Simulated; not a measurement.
ClGaH₂O₂···PH₃

The calculation's input:

```
crystal:
  periodic: [false, false, false]
  atoms:
    - { symbol: Ga, position_ang: [0.0, 0.0, 0.0] }
    - { symbol: O, position_ang: [0.0, 0.0, 2.14] }
    - { symbol: H, position_ang: [-0.9095, -0.2814, 2.4771] }
    - { symbol: O, position_ang: [1.5501, 0.0, -0.895] }
    - { symbol: H, position_ang: [1.85, -0.9519, -1.0499] }
    - { symbol: Cl, position_ang: [-1.9398, 0.0, -1.12] }
    - { symbol: P, position_ang: [0.1161, 2.4551, 0.8167] }
    - { symbol: H, position_ang: [0.6765, 2.4949, 2.1208] }
    - { symbol: H, position_ang: [0.9275, 3.2117, -0.0697] }
    - { symbol: H, position_ang: [0.0597, 1.2634, 1.9686] }
basis:
  gaussian: { orbitals: def2-SVP }
hamiltonian:
  xc: pbe0
  dispersion: d4
relax:
  f_tol: 0.15
  max_steps: 25
  restrain:
    - { distance: [0, 6], at: 3.49, k: 30.0 }
    - { distance: [9, 1], at: 2.21, k: 30.0 }
    - { distance: [0, 1], at: 1.79, k: 30.0 }
    - { distance: [9, 6], at: 1.42, k: 30.0 }
output:
  orbitals: {}
```

Command:

```sh
dft run input.yaml --threads 4 --pin off --max-ram 5120MiB --backend cpu --events-out ev --progress --plain --runs-dir out
```

The fields are those of the run's last geometry, not of the input's.

All numbers below come from an electronic-structure code, RKS PBE0-D4/def2-SVP.

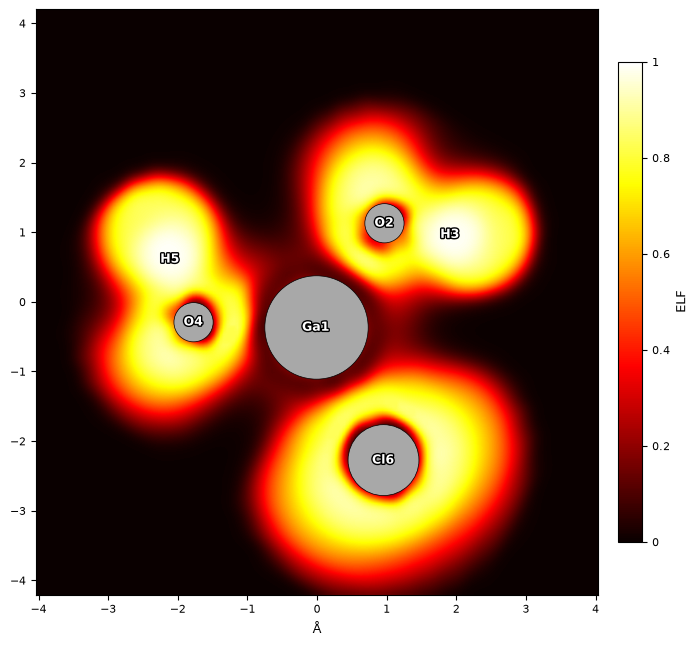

Figure 1. ELF on the plane of atoms O2, Ga1 and O4. Grey discs cover the atomic cores.

Read the bonding off the picture.

The plane passes through Ga, O, H and Cl nuclei.
Ga–O (1.77 Å): the ELF peaks at about 0.85 in the valence shell of O, 0.6 Å from its nucleus, and is about 0.25 at the midpoint.
Ga–Cl (2.14 Å): the ELF peaks at about 0.80 in the valence shell of Cl, 0.8 Å from its nucleus, and is about 0.55 at the midpoint.
O–H (0.96 Å): the ELF climbs to about 1 towards the hydrogen, as it does in any bond to H (a covalent bond by its length).
The ELF also peaks beside Cl6, O4 and O2, away from the bonds: lone-pair regions.

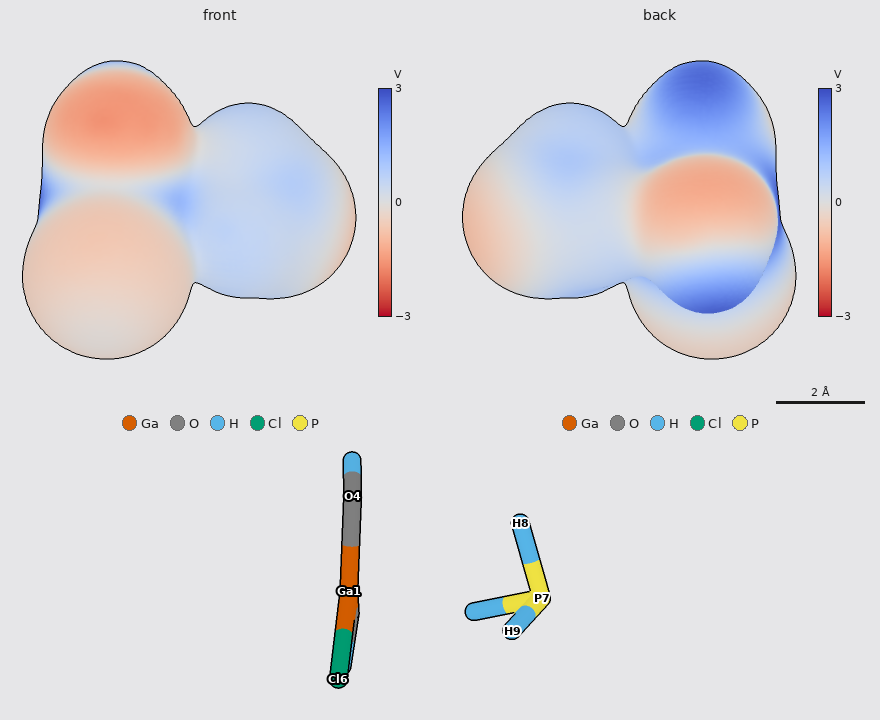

Figure 2. The electrostatic potential painted on the density surface at 0.002 e/bohr³, seen from the front and from behind; red is negative and blue positive. The bare structure is drawn below in the same view.

Describe the electrostatic potential map.

The most negative region (about −1.5 V, or −35 kcal/mol for a unit charge) lies over O4, the most positive (about +2.6 V, or +60 kcal/mol for a unit charge) over Ga1 and H3. O4 is a likely acceptor of a hydrogen bond.

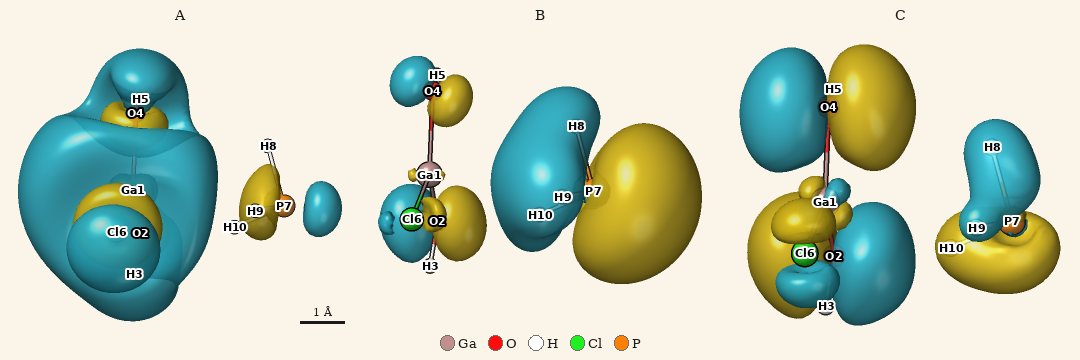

Figure 3. Three frontier orbitals at ±0.06 Å⁻³ᐟ² (yellow and cyan are the two phases), in no order.

Order the three orbitals by energy and name them.

C is the HOMO−1 (−9.00 eV). It lies mainly on O4 (about 45 %), O2 (about 35 %) and Ga1 (about 5 %); largely a combination of lone pairs on O4 and O2. B is the HOMO (−7.92 eV). By Hirshfeld shares it lies mainly on P7 (about 75 %) and O2 (about 5 %); largely a lone pair of P7. A is the LUMO (−0.99 eV). Its weight (Hirshfeld) is mainly on Ga1 (about 45 %), Cl6 (about 15 %), O4 (about 10 %) and O2 (about 10 %).

What is the HOMO–LUMO gap?

6.93 eV between the orbital energies.

Run time: the PBE0-D4/def2-SVP relaxation behind this (10 atoms in its input) took 45 s of wall time on 4 threads of Arm Neoverse V2, with a peak memory of 0.33 GiB. The host was shared, and the program was a development build.
